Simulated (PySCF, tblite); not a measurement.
# C₈H₁₈O: changes of charge, electronic excitations

What do calculations give for the changes of charge, electronic excitations of C₈H₁₈O (`CC(C)(C)OC(C)(C)C`)?

Computed with tblite 0.8.0 and PySCF 2.14.0 and routines of our own; the level stands in each step. Atoms count from 0.

### Step 1. The system as given

27 atoms, charge 0, multiplicity 1; geometry from: start built from the parent or by distance geometry.

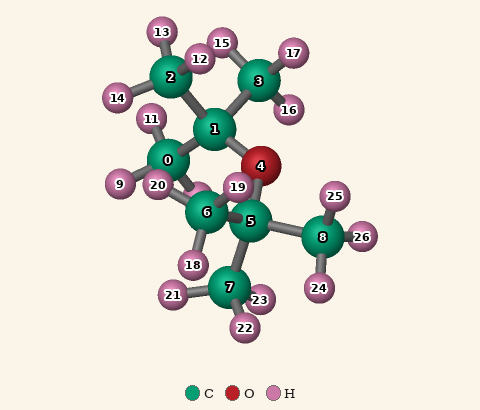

The starting geometry (carbon teal, oxygen red, hydrogen pink).

### Step 2. Optimising the geometry with GFN2-xTB

What the job is given:

```
{"job": {"kind": "relax", "xc": "GFN2-xTB", "basis": "xTB"}, "charge": 0, "multiplicity": 1}
C      1.416800     0.620200    -1.442300
C      1.180100    -0.006700    -0.123000
C      1.728500     0.958900     0.935500
C      2.271400    -1.104400    -0.125200
O      0.072400    -0.665600     0.165300
C     -1.178300    -0.221600     0.138600
C     -1.558300     0.904200     1.065100
C     -1.796600     0.069500    -1.186400
C     -2.010300    -1.399900     0.681500
H      0.988900     1.642400    -1.542000
H      1.105600    -0.066200    -2.286500
H      2.493300     0.725100    -1.561800
H      1.408400     0.639500     1.971200
H      2.842100     0.906900     0.858000
H      1.450900     2.036800     0.720600
H      3.209400    -0.555300    -0.146600
H      2.102800    -1.819700    -0.926800
H      2.179000    -1.587000     0.880700
H     -2.554000     1.302800     0.732500
H     -1.745700     0.510400     2.125800
H     -0.899400     1.759200     1.124400
H     -1.656000     1.094900    -1.551300
H     -2.893400     0.007900    -0.993000
H     -1.592300    -0.732100    -1.950100
H     -3.076900    -1.158500     0.502700
H     -1.824800    -1.470000     1.773100
H     -1.703600    -2.338800     0.184400
```

Launch:

```sh
OMP_NUM_THREADS=1 python redox_run.py task.json out
```

One launch serves the whole session: the jobs run in the order shown.

Log:

```text
step      E/eV     max force
  0    -825.19825    3.863
  1    -825.87721    1.083
  2    -826.03532    0.983
  3    -826.16336    0.872
  4    -826.34898    0.727
  5    -826.45561    0.597
  6    -826.50505    0.418
  7    -826.53893    0.371
  8    -826.56343    0.294
  9    -826.58084    0.277
 10    -826.59282    0.230
 11    -826.60303    0.239
 12    -826.61522    0.304
 13    -826.62998    0.254
 14    -826.64516    0.225
 15    -826.65966    0.277
 16    -826.67375    0.304
 17    -826.68600    0.251
 18    -826.69438    0.160
 19    -826.69963    0.130
 20    -826.70415    0.197
 21    -826.70898    0.204
 22    -826.71320    0.147
 23    -826.71602    0.119
 24    -826.71809    0.108
 25    -826.72030    0.143
 26    -826.72303    0.126
 27    -826.72660    0.140
 28    -826.73174    0.158
 29    -826.73929    0.213
 30    -826.74835    0.265
 31    -826.75609    0.212
 32    -826.76018    0.108
 33    -826.76167    0.062
 34    -826.76255    0.084
 35    -826.76349    0.081
 36    -826.76458    0.068
 37    -826.76540    0.073
 38    -826.76652    0.076
 39    -826.76776    0.078
 40    -826.76908    0.075
 41    -826.77043    0.076
 42    -826.77194    0.090
 43    -826.77344    0.078
 44    -826.77465    0.062
 45    -826.77542    0.055
 46    -826.77593    0.042
 47    -826.77638    0.052
 48    -826.77681    0.053
 49    -826.77719    0.039
 50    -826.77753    0.042
 51    -826.77790    0.045
 52    -826.77839    0.049
 53    -826.77921    0.055
 54    -826.77983    0.057
 55    -826.78028    0.042
 56    -826.78053    0.031
 57    -826.78073    0.029
 58    -826.78095    0.036
 59    -826.78116    0.038
 60    -826.78131    0.027
 61    -826.78141    0.021
 62    -826.78151    0.022
 63    -826.78166    0.035
 64    -826.78189    0.049
 65    -826.78226    0.066
 66    -826.78276    0.062
 67    -826.78331    0.051
 68    -826.78383    0.045
 69    -826.78430    0.051
 70    -826.78474    0.059
 71    -826.78516    0.039
 72    -826.78552    0.035
 73    -826.78584    0.035
 74    -826.78618    0.051
 75    -826.78660    0.053
 76    -826.78713    0.049
 77    -826.78774    0.049
 78    -826.78837    0.054
 79    -826.78904    0.055
 80    -826.78980    0.053
 81    -826.79073    0.068
 82    -826.79179    0.073
 83    -826.79274    0.083
 84    -826.79362    0.063
 85    -826.79425    0.047
 86    -826.79473    0.039
 87    -826.79509    0.041
 88    -826.79554    0.041
 89    -826.79599    0.041
 90    -826.79643    0.045
 91    -826.79679    0.042
 92    -826.79710    0.044
 93    -826.79743    0.043
 94    -826.79792    0.056
 95    -826.79859    0.060
 96    -826.79921    0.045
 97    -826.79962    0.043
 98    -826.79991    0.040
 99    -826.80018    0.029
100    -826.80041    0.024
101    -826.80057    0.025
102    -826.80068    0.028
103    -826.80081    0.027
104    -826.80100    0.028
105    -826.80124    0.029
106    -826.80149    0.031
107    -826.80174    0.037
108    -826.80202    0.038
109    -826.80236    0.036
110    -826.80271    0.036
111    -826.80298    0.029
112    -826.80315    0.023
113    -826.80327    0.021
114    -826.80338    0.020
115    -826.80349    0.022
116    -826.80361    0.021
117    -826.80375    0.024
118    -826.80387    0.020
119    -826.80396    0.018
120    -826.80402    0.017
121    -826.80406    0.013
122    -826.80411    0.017
123    -826.80416    0.017
124    -826.80419    0.011
125    -826.80420    0.009
```

Relaxation path: (not every step is listed)

```tsv
step	energy from step 0 (eV)	largest force (eV/Å)
0	0.0000	3.8627
1	-0.6790	1.0831
2	-0.8371	0.9827
3	-0.9651	0.8724
4	-1.1507	0.7270
5	-1.2574	0.5966
6	-1.3068	0.4185
7	-1.3407	0.3714
8	-1.3652	0.2936
19	-1.5014	0.1303
30	-1.5501	0.2648
41	-1.5722	0.0762
52	-1.5801	0.0491
63	-1.5834	0.0352
74	-1.5879	0.0513
85	-1.5960	0.0473
96	-1.6010	0.0447
107	-1.6035	0.0367
118	-1.6056	0.0204
120	-1.6058	0.0169
121	-1.6058	0.0134
122	-1.6059	0.0171
123	-1.6059	0.0169
124	-1.6059	0.0115
125	-1.6060	0.0087
```

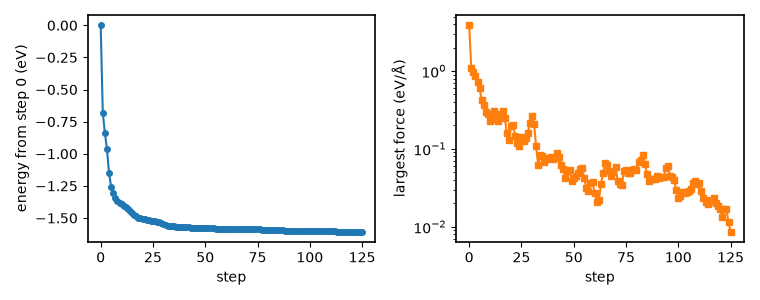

Energy and force, step by step.

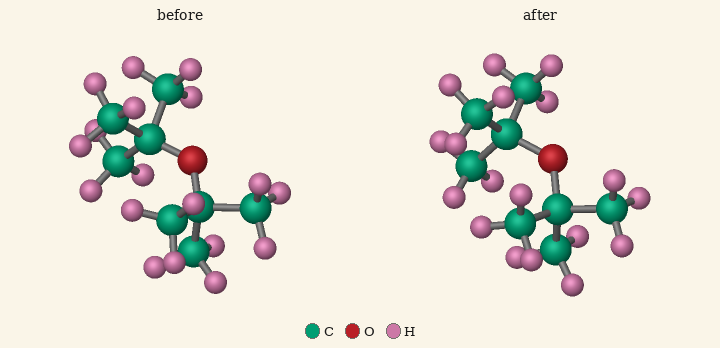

The geometry before (left) and after (right).

Distances of close pairs at the start and the end, largest changes first:

```tsv
bond	before (Å)	after (Å)	change (Å)
C1–O4	1.321	1.426	+0.105
O4–C5	1.327	1.426	+0.098
C6–H19	1.147	1.087	-0.060
C0–C1	1.480	1.532	+0.052
C2–H14	1.134	1.085	-0.048
C5–C7	1.491	1.538	+0.047
C0–H10	1.132	1.087	-0.045
C2–H12	1.130	1.087	-0.043
```

The end geometry stands in the next job.

### Step 3. Harmonic vibrations with GFN2-xTB

What the job is given:

```
{"job": {"kind": "ir", "xc": "GFN2-xTB", "basis": "xTB"}, "charge": 0, "multiplicity": 1}
C      1.288644     0.824854    -1.309980
C      1.278462    -0.038307    -0.044439
C      1.682538     0.809684     1.173595
C      2.308400    -1.166382    -0.215342
O      0.070019    -0.758732     0.186012
C     -1.255149    -0.237340     0.114845
C     -1.471906     1.094072     0.841015
C     -1.752309    -0.125952    -1.336679
C     -2.073466    -1.324987     0.828952
H      0.635215     1.687987    -1.215334
H      0.981898     0.237442    -2.171463
H      2.300143     1.186152    -1.481435
H      1.513657     0.240633     2.084461
H      2.738949     1.058202     1.110195
H      1.120066     1.736409     1.228319
H      3.304187    -0.758958    -0.363607
H      2.043117    -1.780057    -1.071886
H      2.306455    -1.796103     0.669560
H     -2.537131     1.312138     0.863316
H     -1.111475     1.032612     1.864310
H     -0.972416     1.916026     0.335260
H     -1.360279     0.755978    -1.833769
H     -2.837709    -0.064755    -1.346081
H     -1.450058    -1.008878    -1.894477
H     -3.132133    -1.083189     0.815741
H     -1.741154    -1.416736     1.859330
H     -1.916355    -2.278963     0.333906
```

Log:

```text
mode    cm-1     km/mol
  1      70.7      0.02
  2     106.9      3.40
  3     170.1      0.08
  4     180.3      0.24
  5     205.9      0.26
  6     218.6      0.40
  7     230.1      0.63
  8     273.2      0.14
  9     275.5      0.51
 10     292.8      0.15
 11     295.6      0.01
 12     322.7      0.00
 13     365.1      1.64
 14     367.9      0.88
 15     414.3      0.28
 16     418.8      0.00
 17     456.5      0.07
 18     480.2      9.80
 19     572.9      0.15
 20     753.1      4.51
 21     808.7      0.25
 22     882.3      5.47
 23     934.9      1.46
 24     939.9      0.27
 25     940.6      0.61
 26     946.1      1.41
 27     952.5      0.02
 28     954.4      0.03
 29     999.7     47.52
 30    1024.0      1.30
 31    1024.6      0.02
 32    1028.4      5.29
 33    1036.9      0.16
 34    1198.5    226.32
 35    1216.3     10.24
 36    1221.9     48.26
 37    1224.7      0.59
 38    1227.8     70.77
 39    1263.2     81.48
 40    1388.9      0.09
 41    1391.8      3.98
 42    1394.0     12.19
 43    1394.5      6.17
 44    1411.9     14.36
 45    1417.0      1.76
 46    1473.0      0.04
 47    1473.4      1.22
 48    1483.5      0.02
 49    1485.9      2.79
 50    1489.1      0.20
 51    1489.5      1.56
 52    1497.1      1.43
 53    1497.5      1.36
 54    1508.3      4.45
 55    1509.9      2.20
 56    1518.1      2.11
 57    1520.8      0.46
 58    3028.5     33.08
 59    3029.6     10.68
 60    3033.6     26.70
 61    3034.5      0.48
 62    3037.8      3.38
 63    3039.0      0.65
 64    3042.0      2.47
 65    3042.9     29.84
 66    3043.4     41.90
 67    3044.4     22.65
 68    3045.4     37.73
 69    3046.0     96.67
 70    3047.6     16.27
 71    3049.1     87.10
 72    3053.7     21.83
 73    3054.7     20.51
 74    3057.3     36.02
 75    3059.4     77.67
ZPE 642.572  H(298)-E 676.852  G(298)-E 550.872 kJ/mol  S 422.54 J/(mol K)
```

Which atoms move in the most intense modes:

```tsv
cm⁻¹	km/mol	atoms
1000	47.5	O4 47 %
1198	226.3	C5 24 %, C1 23 %
1222	48.3	C5 29 %, C1 27 %
1228	70.8	C1 32 %, C5 24 %
1263	81.5	C5 30 %, C1 30 %
3046	96.7	H24 57 %, H22 12 %
3049	87.1	H19 36 %, H25 34 %
3059	77.7	H14 74 %
```

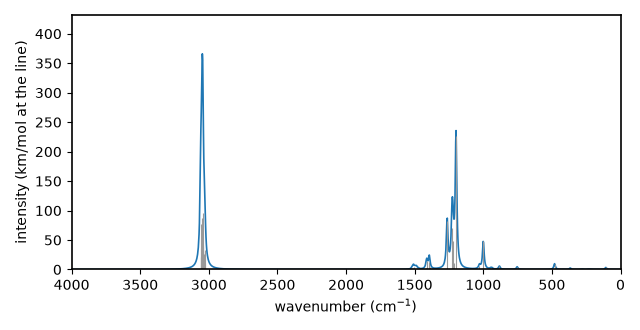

The infrared spectrum from these modes, unscaled. Lines are broadened to a width of 14 cm⁻¹ (Lorentzian).

### Step 4. Optimising the geometry at PBE0-D3(BJ)/def2-SVP

Settings changed since step 3:

```diff
@@ -1,2 +1,2 @@
-{"job": {"kind": "ir", "xc": "GFN2-xTB", "basis": "xTB"}, "charge": 0, "multiplicity": 1}
+{"job": {"xc": "PBE0", "basis": "def2-SVP", "d3": "d3bj", "grid": 1, "kind": "geom"}, "charge": 0, "multiplicity": 1}
 C      1.288644     0.824854    -1.309980
```

Log:

```text
step   0  E = -390.18090150  max force = 0.011712
step   1  E = -390.18339451  max force = 0.001944
step   2  E = -390.18345772  max force = 0.000236
step   3  E = -390.18346762  max force = 0.000318
optimisation converged
```

Run time: 1.8 min. Hardware: 1 thread of Arm Neoverse V1, shared host; peak memory 1.1 GiB.

The steps of the relaxation:

```tsv
step	energy from step 0 (eV)	largest force component (eV/Å)
0	0.0000	0.6023
1	-0.0678	0.1000
2	-0.0696	0.0121
3	-0.0698	0.0164
```

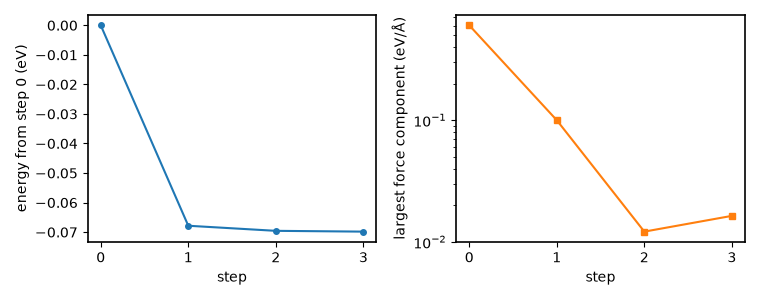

Energy and force, step by step.

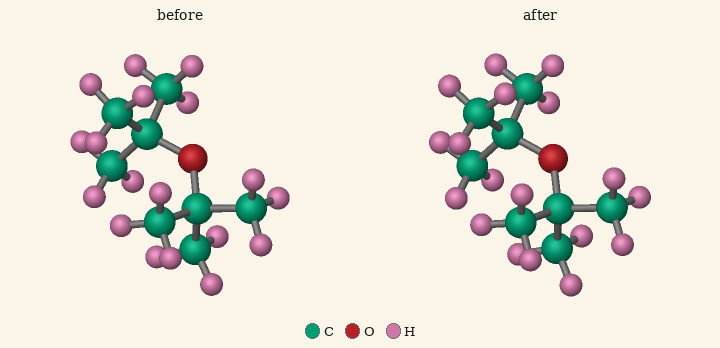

The geometry before (left) and after (right).

Distances of close pairs at the start and the end, largest changes first:

```tsv
bond	before (Å)	after (Å)	change (Å)
C8–H24	1.086	1.100	+0.014
C3–H15	1.086	1.100	+0.014
C2–H13	1.087	1.101	+0.014
C7–H22	1.087	1.101	+0.013
C3–H17	1.086	1.100	+0.013
C8–H26	1.086	1.100	+0.013
C8–H25	1.087	1.099	+0.013
C3–H16	1.087	1.100	+0.013
```

The next job starts from the end point, and lists it.

```tsv
at the end point	value
point group (found at 0.08 Å tolerance)	C2
rotational constants (GHz, main isotopes)	2.320, 1.114, 1.104
dipole moment (D)	1.08
```

### Step 5. Single point (C₈H₁₈O): wB97X-D3(BJ)/ma-def2-SVP

Geometry: PBE0-D3(BJ)/def2-SVP.

What the job is given:

```
{"job": {"kind": "sp", "xc": "wB97X", "basis": "ma-def2-SVP", "d3": "d3bj", "grid": 2}, "charge": 0, "multiplicity": 1}
C      1.285071     0.843008    -1.291938
C      1.283721    -0.025769    -0.034548
C      1.664981     0.808778     1.192987
C      2.305078    -1.149867    -0.203829
O      0.072517    -0.741239     0.181695
C     -1.259206    -0.244165     0.102902
C     -1.478288     1.091609     0.812488
C     -1.736031    -0.160024    -1.350964
C     -2.059552    -1.328145     0.823645
H      0.583168     1.685485    -1.218050
H      1.028407     0.248520    -2.180296
H      2.289490     1.265978    -1.443923
H      1.557233     0.199128     2.102018
H      2.712862     1.137201     1.119350
H      1.043800     1.706975     1.302187
H      3.318518    -0.750297    -0.355723
H      2.033317    -1.774340    -1.067026
H      2.305389    -1.789469     0.690521
H     -2.549838     1.341644     0.797200
H     -1.157145     1.037024     1.862407
H     -0.943045     1.917736     0.323819
H     -1.283711     0.679784    -1.893822
H     -2.828232    -0.028846    -1.386749
H     -1.482415    -1.091409    -1.878030
H     -3.135382    -1.099114     0.821267
H     -1.715138    -1.418093     1.863926
H     -1.901478    -2.297275     0.328963
```

Log:

```text
coarse grid: 20936 points
cycle   1  E = -390.7149829592  dE =  1.128e+00  |g| = 6.092e-01  |ddm| = 8.479e+00
cycle   2  E = -390.7329040277  dE = -1.792e-02  |g| = 6.027e-01  |ddm| = 1.530e+00
cycle   3  E = -390.7969759979  dE = -6.407e-02  |g| = 6.885e-02  |ddm| = 7.259e-01
cycle   4  E = -390.7979266177  dE = -9.506e-04  |g| = 2.713e-02  |ddm| = 1.927e-01
cycle   5  E = -390.7981084051  dE = -1.818e-04  |g| = 4.009e-03  |ddm| = 9.183e-02
cycle   6  E = -390.7981128519  dE = -4.447e-06  |g| = 9.177e-04  |ddm| = 2.620e-02
final grid: 197568 points
cycle   7  E = -390.8562052584  dE = -4.527e-05  |g| = 6.267e-03  |ddm| = 1.758e-01
cycle   8  E = -390.8562050446  dE =  2.139e-07  |g| = 6.853e-03  |ddm| = 3.542e-02
cycle   9  E = -390.8562133269  dE = -8.282e-06  |g| = 3.917e-04  |ddm| = 6.693e-03
cycle  10  E = -390.8562133670  dE = -4.009e-08  |g| = 2.110e-04  |ddm| = 4.077e-03
cycle  11  E = -390.8562133792  dE = -1.224e-08  |g| = 2.266e-05  |ddm| = 1.400e-03
cycle  12  E = -390.8562133794  dE = -2.440e-10  |g| = 8.826e-06  |ddm| = 2.289e-04
converged SCF energy = -390.8562133794
```

Wall time 30 s (1 thread of Arm Neoverse V1, shared host); peak memory 1.2 GiB.

### Step 6. Single point (C8H18O+ (doublet)): wB97X-D3(BJ)/ma-def2-SVP

Geometry: PBE0-D3(BJ)/def2-SVP, that of another charge or spin state.

Settings changed since step 5:

```diff
@@ -1,2 +1,2 @@
-{"job": {"kind": "sp", "xc": "wB97X", "basis": "ma-def2-SVP", "d3": "d3bj", "grid": 2}, "charge": 0, "multiplicity": 1}
+{"job": {"kind": "sp", "xc": "wB97X", "basis": "ma-def2-SVP", "d3": "d3bj", "grid": 2}, "charge": 1, "multiplicity": 2}
 C      1.285071     0.843008    -1.291938
```

Log:

```text
final grid: 197568 points
cycle   1  E = -390.4178299393  dE =  1.435e-02  |g| = 4.956e-01  |ddm| = 1.449e+00
cycle   2  E = -390.3687425265  dE =  4.909e-02  |g| = 6.149e-01  |ddm| = 1.455e+00
cycle   3  E = -390.5156316854  dE = -1.469e-01  |g| = 3.762e-02  |ddm| = 7.122e-01
cycle   4  E = -390.5165431939  dE = -9.115e-04  |g| = 2.080e-02  |ddm| = 9.476e-02
cycle   5  E = -390.5169144842  dE = -3.713e-04  |g| = 8.285e-03  |ddm| = 4.238e-02
cycle   6  E = -390.5170673532  dE = -1.529e-04  |g| = 4.009e-03  |ddm| = 3.177e-02
cycle   7  E = -390.5171072614  dE = -3.991e-05  |g| = 1.099e-03  |ddm| = 1.930e-02
cycle   8  E = -390.5171110745  dE = -3.813e-06  |g| = 3.723e-04  |ddm| = 5.774e-03
cycle   9  E = -390.5171115308  dE = -4.563e-07  |g| = 1.392e-04  |ddm| = 1.867e-03
cycle  10  E = -390.5171116032  dE = -7.248e-08  |g| = 5.638e-05  |ddm| = 6.729e-04
cycle  11  E = -390.5171116153  dE = -1.211e-08  |g| = 3.042e-05  |ddm| = 2.553e-04
cycle  12  E = -390.5171116190  dE = -3.623e-09  |g| = 1.788e-05  |ddm| = 1.603e-04
converged SCF energy = -390.5171116190
```

Wall time 63 s (1 thread of Arm Neoverse V1, shared host); peak memory 1.5 GiB.

(Continued in part 2 of 4.)
